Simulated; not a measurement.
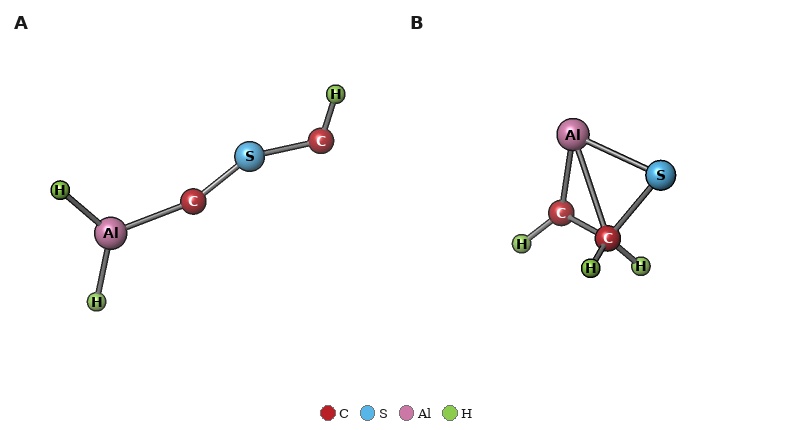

2 stationary structures of one formula. Geometries: PBE0-D4/def2-TZVP. Electronic energies: RHF-CCSD(T) (frozen core)/def2-TZVPP, without zero-point energy. No frequency run is at hand to confirm each as a minimum. Each is one conformer, not always the lowest.

Rank them by energy, lowest first.

B is lowest; A lies 85.1 kcal/mol above it.

Give E(B) − E(A) in kcal/mol at these levels too: ωB97M-V/def2-TZVPP; r2SCAN-D4/def2-TZVPP; PBE-D4/def2-TZVPP; B3LYP-D4/def2-TZVPP; RHF-CCSD(T) (frozen core)/def2-TZVPP; PBE0-D4/def2-TZVPP; PBE0-D4/def2-TZVP.

| level | E(B) − E(A) (kcal/mol) |
| --- | --- |
| ωB97M-V/def2-TZVPP | −92.8 |
| r2SCAN-D4/def2-TZVPP | −81.2 |
| PBE-D4/def2-TZVPP | −83.1 |
| B3LYP-D4/def2-TZVPP | −83.5 |
| RHF-CCSD(T) (frozen core)/def2-TZVPP | −85.1 |
| PBE0-D4/def2-TZVPP | −90.4 |
| PBE0-D4/def2-TZVP | −90.1 |

Cost: 14 timed runs behind this (inputs of 7 atoms) needed 1.8 to 48 s of wall time each (median 4.4 s), on 2 threads of Arm Neoverse V2. The hosts were shared, so the times are rough. The program was a development build.
